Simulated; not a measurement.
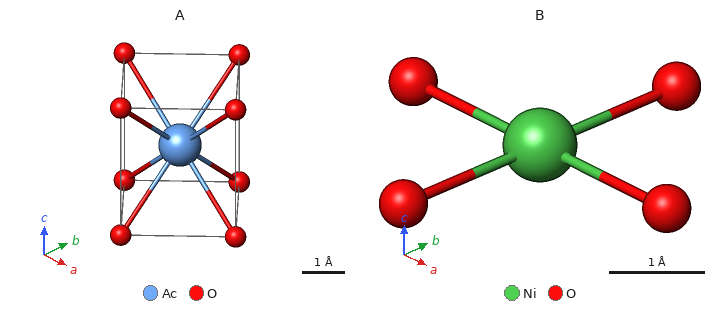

Coordination polyhedra in AcNiO2 (P4/mmm). The shape measure S (0 to 100) is the computed least-squares distance from an ideal polyhedron; S = 0 means ideal. Origin: the end point of a relaxation at fixed volume with the program, DFT PBEsol, scalar-relativistic, plane waves, PAW; the starting structure was generated, so it need not be a known form of this composition.

**Name each polyhedron.**

A. AcO8: a clearly distorted cube (coordination number 8, S = 1.24; next best hexagonal bipyramid, S = 9.5); mean bond 2.63 Å.
B. NiO4: an essentially ideal square plane (coordination number 4, S = 0.00; next best see-saw, S = 19.0); mean bond 1.96 Å.

A run of the PBEsol fixed-volume relaxation behind this (4 atoms in its input) took 28 s of wall time on 4 threads (processor not recorded). The program was a development build.
